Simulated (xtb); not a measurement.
# doublet CH6BSb−: levels of theory compared

We compute a comparison of 3 runs (GFN2-xTB, GFN0-xTB, GFN1-xTB) of doublet CH6BSb−. 

The calculation is run with xtb 6.7.1.

### Step 1. The structure to begin with

CH6BSb− has 9 atoms, charge -1, and is taken as a doublet. As SMILES of the parent species, `C[BH][SbH2]`. The shape is that of a PBE0-D4/def2-TZVP optimisation. This is one conformer, not always the lowest. That shape belongs to the parent species and isn't relaxed for this state.

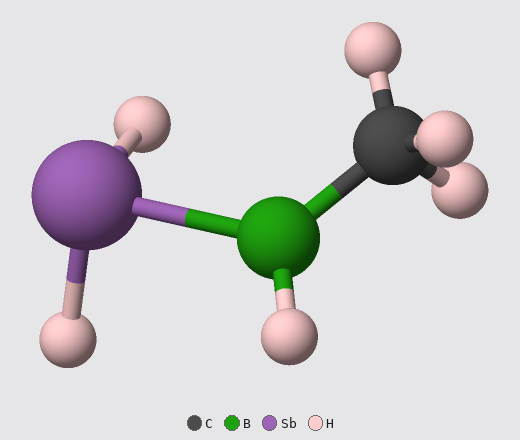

Viewed from a chosen angle; carbon dark grey, boron green, antimony purple, hydrogen pink.

### Step 2. Energy and forces at GFN2-xTB (run 1)

The input, .CHRG:

```
-1
```

The input, .UHF:

```
1
```

The input, in.coord:

```
$coord angs
    -0.6965000     0.9767000    -0.6005000  C
     0.3862000    -0.1322000    -0.5470000  B
     1.4152000    -0.7670000     1.3237000  Sb
    -1.6378000     0.4493000    -0.8245000  H
    -0.5517000     1.6626000    -1.4415000  H
    -0.8567000     1.5453000     0.3164000  H
     0.7527000    -0.6535000    -1.5622000  H
     1.2580000    -2.4350000     1.0192000  H
     0.0190000    -0.6924000     2.2992000  H
$end
```

Started as:

```sh
$ xtb --gfn 2 --grad --json -- in.coord > out.txt 2> xtb.err
```

The log of the run:

```text
* xtb version 6.7.1
[...]
          :  # basis functions                  24          :
[...]
          :  # electrons                        19          :
[...]
          :  Hamiltonian                  GFN2-xTB          :
[...]
          :  net charge                         -1          :
          :  unpaired electrons                  1          :
[...]
   *** convergence criteria satisfied after 19 iterations ***
[...]
         ::                     SUMMARY                     ::
         :::::::::::::::::::::::::::::::::::::::::::::::::::::
         :: total energy              -8.714211378404 Eh    ::
         :: gradient norm              0.056827079586 Eh/a0 ::
         :: HOMO-LUMO gap              0.340197721417 eV    ::
         ::.................................................::
         :: SCC energy                -8.795339481905 Eh    ::
         :: -> isotropic ES            0.131951527862 Eh    ::
         :: -> anisotropic ES          0.006951380564 Eh    ::
         :: -> anisotropic XC          0.001759912907 Eh    ::
         :: -> dispersion             -0.006589535285 Eh    ::
         :: repulsion energy           0.081128103501 Eh    ::
         :: add. restraining           0.000000000000 Eh    ::
         :: total charge              -1.000000000000 e     ::
         :::::::::::::::::::::::::::::::::::::::::::::::::::::
[...]
        10        0.9986            0.0074621               0.2031 (HOMO)
        11        0.0014            0.0199642               0.5433 (LUMO)
[...]
     #   Z          covCN         q      C6AA      α(0)
     1   6 C        3.677    -0.137    23.381     6.927
     2   5 B        2.779     0.066    20.366     7.546
     3  51 Sb       2.831    -0.089   389.434    37.573
     4   1 H        0.923    -0.045     3.967     3.115
     5   1 H        0.924    -0.059     4.312     3.247
     6   1 H        0.924    -0.047     4.014     3.133
     7   1 H        0.927    -0.245    14.868     6.030
     8   1 H        0.939    -0.222    12.584     5.546
     9   1 H        0.938    -0.223    12.733     5.579
[...]
molecular dipole:
                 x           y           z       tot (Debye)
 q only:       -0.618       1.115      -0.610
   full:       -1.227       1.270      -0.935       5.079
molecular quadrupole (traceless):
[...]
          | TOTAL ENERGY               -8.714211378404 Eh   |
          | GRADIENT NORM               0.056827079586 Eh/α |
          | HOMO-LUMO GAP               0.340197721417 eV   |
           -------------------------------------------------
[...]
```

Standard error:

```text
normal termination of xtb
```

It took 0.042 s on 1 thread of Intel Xeon Platinum 8259CL at 2.50GHz (Skylake/Cascade Lake), shared host.

### Step 3. Energy and forces at GFN0-xTB (run 2)

The input, coord:

```
$coord angs
    -0.6965000     0.9767000    -0.6005000  C
     0.3862000    -0.1322000    -0.5470000  B
     1.4152000    -0.7670000     1.3237000  Sb
    -1.6378000     0.4493000    -0.8245000  H
    -0.5517000     1.6626000    -1.4415000  H
    -0.8567000     1.5453000     0.3164000  H
     0.7527000    -0.6535000    -1.5622000  H
     1.2580000    -2.4350000     1.0192000  H
     0.0190000    -0.6924000     2.2992000  H
$end
```

Started as:

```sh
$ xtb coord --gfn0 --json -c -1 -u 1 --grad > coord.out 2> xtb.err
```

The log of the run:

```text
* xtb version 6.7.1
[...]
[WARNING] Please study the warnings concerning your input carefully
-1- prog_main_parseArguments: The use of '--gfn0' is discouraged, please use '--gfn 0' next time
########################################################################
[...]
          :  # basis functions                  30          :
[...]
          :  # electrons                        19          :
[...]
 Zeroth order Hamiltonian       ...        0 min,  0.000 sec ( 11.901%)
[...]
         ::                     SUMMARY                     ::
         :::::::::::::::::::::::::::::::::::::::::::::::::::::
         :: total energy             -10.699309844187 Eh    ::
         :: gradient norm              0.049444184572 Eh/a0 ::
         :: HOMO-LUMO gap              1.528695026464 eV    ::
         ::.................................................::
         :: H0 energy                 -9.682767701766 Eh    ::
         :: repulsion energy           0.098508720183 Eh    ::
         :: electrostat energy        -1.100459729640 Eh    ::
         :: -> Gsolv                   0.000000000000 Eh    ::
         ::    -> Gsasa                0.000000000000 Eh    ::
         ::    -> Gshift               0.000000000000 Eh    ::
         :: dispersion energy         -0.002302881355 Eh    ::
         :: short-range corr.         -0.012288251608 Eh    ::
         :: add. restraining           0.000000000000 Eh    ::
         :: total charge              -1.000000000000 e     ::
         :::::::::::::::::::::::::::::::::::::::::::::::::::::
[...]
        10        1.0000           -0.2578219              -7.0157 (HOMO)
        11                         -0.2016434              -5.4870 (LUMO)
[...]
     #   Z          covCN         q      C6AA      α(0)
     1   6 C        3.677    -0.340    31.198     8.093
     2   5 B        2.779    -0.152    41.433    10.495
     3  51 Sb       2.831    -0.022   423.214    38.722
     4   1 H        0.923    -0.015     3.335     2.856
     5   1 H        0.924    -0.031     3.653     2.989
     6   1 H        0.924    -0.015     3.333     2.855
     7   1 H        0.927    -0.085     5.051     3.515
     8   1 H        0.939    -0.178     9.301     4.768
     9   1 H        0.938    -0.162     8.310     4.507
[...]
          | TOTAL ENERGY              -10.699309844187 Eh   |
          | GRADIENT NORM               0.049444184572 Eh/α |
          | HOMO-LUMO GAP               1.528695026464 eV   |
           -------------------------------------------------
[...]
```

Standard error:

```text
normal termination of xtb
```

It took 0.042 s on 1 thread of Intel Xeon Platinum 8259CL at 2.50GHz (Skylake/Cascade Lake), shared host.

### Step 4. Energy and gradient at GFN1-xTB (run 3)

in.coord is that of step 2.

Started as:

```sh
$ xtb in.coord --grad --gfn 1 -c -1 -u 1 > run.log 2> xtb.err
```

The log of the run:

```text
* xtb version 6.7.1
[...]
          :  # basis functions                  30          :
[...]
          :  # electrons                        19          :
[...]
          :  Hamiltonian                  GFN1-xTB          :
[...]
          :  net charge                         -1          :
          :  unpaired electrons                  1          :
[...]
   *** convergence criteria satisfied after 10 iterations ***
[...]
         ::                     SUMMARY                     ::
         :::::::::::::::::::::::::::::::::::::::::::::::::::::
         :: total energy              -9.399449313516 Eh    ::
         :: gradient norm              0.060973858129 Eh/a0 ::
         :: HOMO-LUMO gap              1.832393350132 eV    ::
         ::.................................................::
         :: SCC energy                -9.487159293408 Eh    ::
         :: -> electrostatic           0.114689368099 Eh    ::
         :: repulsion energy           0.090286243881 Eh    ::
         :: dispersion energy         -0.002576263988 Eh    ::
         :: halogen bond corr.         0.000000000000 Eh    ::
         :: add. restraining           0.000000000000 Eh    ::
         :: total charge              -1.000000000000 e     ::
         :::::::::::::::::::::::::::::::::::::::::::::::::::::
[...]
        10        1.0000           -0.0410215              -1.1163 (HOMO)
        11                          0.0263177               0.7161 (LUMO)
[...]
     #   Z sym  total        # sym  WBO       # sym  WBO       # sym  WBO
 ---------------------------------------------------------------------------
     1   6 C    3.956 --     2 B    1.009     6 H    0.991     5 H    0.980
                             4 H    0.972
     2   5 B    3.305 --     3 Sb   1.253     1 C    1.009     7 H    0.929
     3  51 Sb   3.186 --     2 B    1.253     8 H    0.944     9 H    0.942
     4   1 H    1.037 --     1 C    0.972
     5   1 H    1.029 --     1 C    0.980
     6   1 H    1.018 --     1 C    0.991
     7   1 H    0.987 --     2 B    0.929
     8   1 H    0.976 --     3 Sb   0.944
     9   1 H    0.974 --     3 Sb   0.942
 ---------------------------------------------------------------------------
[...]
          | TOTAL ENERGY               -9.399449313516 Eh   |
          | GRADIENT NORM               0.060973858129 Eh/α |
          | HOMO-LUMO GAP               1.832393350132 eV   |
           -------------------------------------------------
[...]
```

Standard error:

```text
normal termination of xtb
```

It took 0.038 s on 1 thread of Intel Xeon Platinum 8259CL at 2.50GHz (Skylake/Cascade Lake), shared host.

### Step 5. All runs side by side

```tsv
run	level	energy (Eh)	HOMO energy (eV)	LUMO energy (eV)	dispersion energy (kJ/mol)	wall time
1	GFN2-xTB	-8.714211	0.20	0.54	-17.30	0.042 s
2	GFN0-xTB	-10.699310	-7.02	-5.49	-6.05	0.042 s
3	GFN1-xTB	-9.399449	-1.12	0.72	-6.76	0.038 s
```

### Step 6. Results

```
                          quantity         value
               run 3: total energy   -9.39945 Eh
run 3: HOMO energy (partly filled)      -1.12 eV
                run 3: LUMO energy       0.72 eV
          run 3: dispersion energy  -6.76 kJ/mol
   run 3: largest force on an atom    2.162 eV/Å
```

All runs together took 0.12 s, the longest 0.042 s.
